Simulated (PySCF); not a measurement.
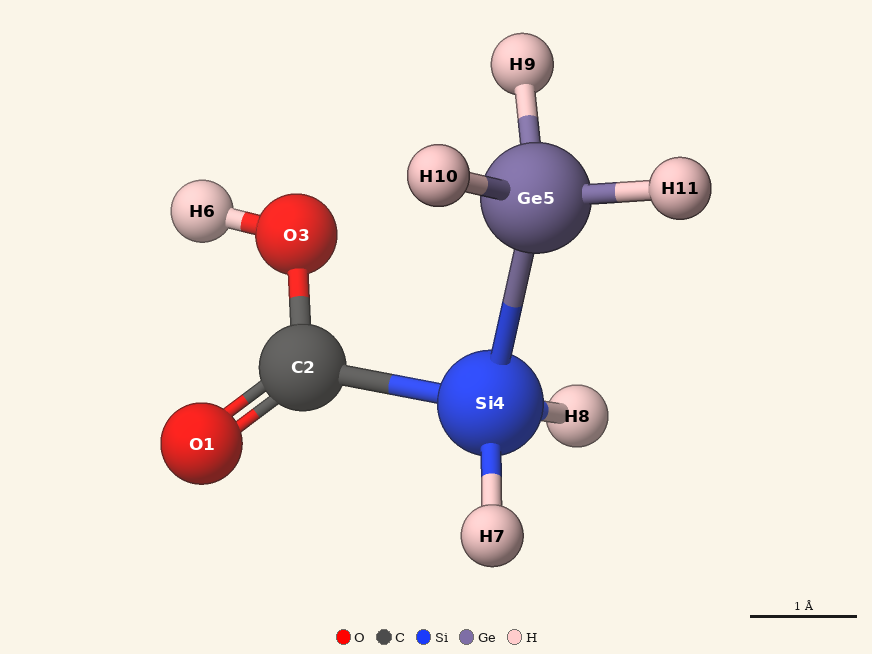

Atoms carry their numbers in the input. Geometry: an image of a reaction path computed with GFN2-xTB, not a minimum.

List the bonds and their lengths.

```csv
bond,length (Å)
O1–C2,1.202
C2–O3,1.344
C2–Si4,1.912
O3–H6,0.972
Si4–Ge5,2.336
Si4–H7,1.460
Si4–H8,1.465
Ge5–H9,1.497
Ge5–H10,1.502
Ge5–H11,1.503
```

Cost: the PBE0/pcSseg-1 NMR shielding run behind this (11 atoms in its input) took 13 s of wall time on one thread of Arm Neoverse V1, with a peak memory of 0.72 GiB. The host was shared with other jobs.
